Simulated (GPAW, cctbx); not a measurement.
# RbBr: does the functional change the density? PBE, LDA, RPBE and r²SCAN

RbBr, cubic, space group Fm3̄m (No. 225); a = 7.010 Å. The same cell was run with PBE, LDA, RPBE and r²SCAN in GPAW, and the bars show how far three structure factors of the conventional cell lie from those by PBE. The geometry is the one relaxed with PBE. Core electrons are frozen as in free atoms, for r²SCAN as in those by PBE.

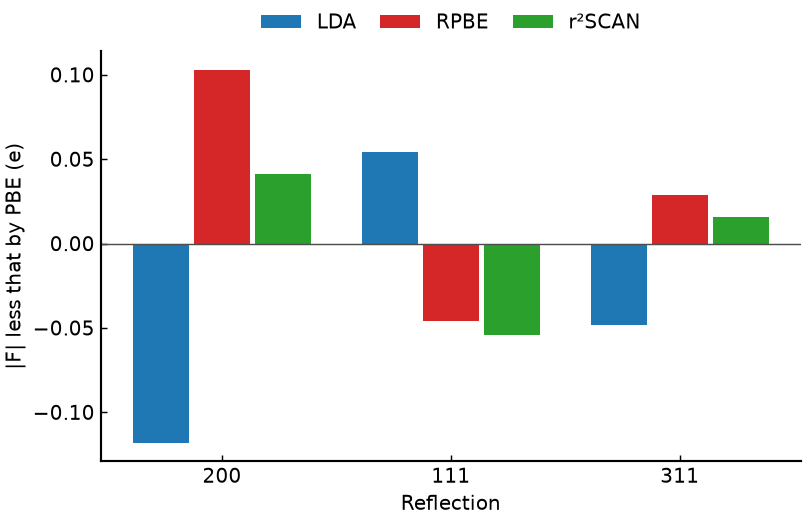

```
functional  F(200) (e)  F(111) (e)  F(311) (e)
       PBE     250.847       5.214       6.391
       LDA     250.729       5.268       6.343
      RPBE     250.950       5.168       6.420
    r²SCAN     250.888       5.160       6.407
```

The largest difference is −0.118 e, by LDA on 200. For comparison, bonding itself changes |F| of 200 by 0.921 e with PBE, so the choice of functional is a small correction to it.

Values given without a source come from calculations.

What the underlying runs cost (RbBr), on shared hosts:

| program | run | level | atoms | k-mesh | cutoff | hardware | runs | wall time |
| --- | --- | --- | --- | --- | --- | --- | --- | --- |
| GPAW | SCF and density | PBE | 2 | 5×5×5 | 450 eV | 4 MPI ranks of Arm Neoverse N1 | 1 | 8.9 s |
| cctbx | structure factors | – | – | – | – | 1 thread of Arm Neoverse N1 | 4 | 0.47 to 0.54 s each |
| GPAW | SCF and density | LDA | 2 | 5×5×5 | 450 eV | 4 MPI ranks of Arm Neoverse N1 | 1 | 7.4 s |
| GPAW | SCF and density | RPBE | 2 | 5×5×5 | 450 eV | 4 MPI ranks of Arm Neoverse N1 | 1 | 7.9 s |
| GPAW | SCF and density | r2SCAN | 2 | 5×5×5 | 450 eV | 4 MPI ranks of Arm Neoverse N1 | 1 | 39 s |

Each time is that of one step. Some steps read the files of earlier runs, which need not all be listed here.
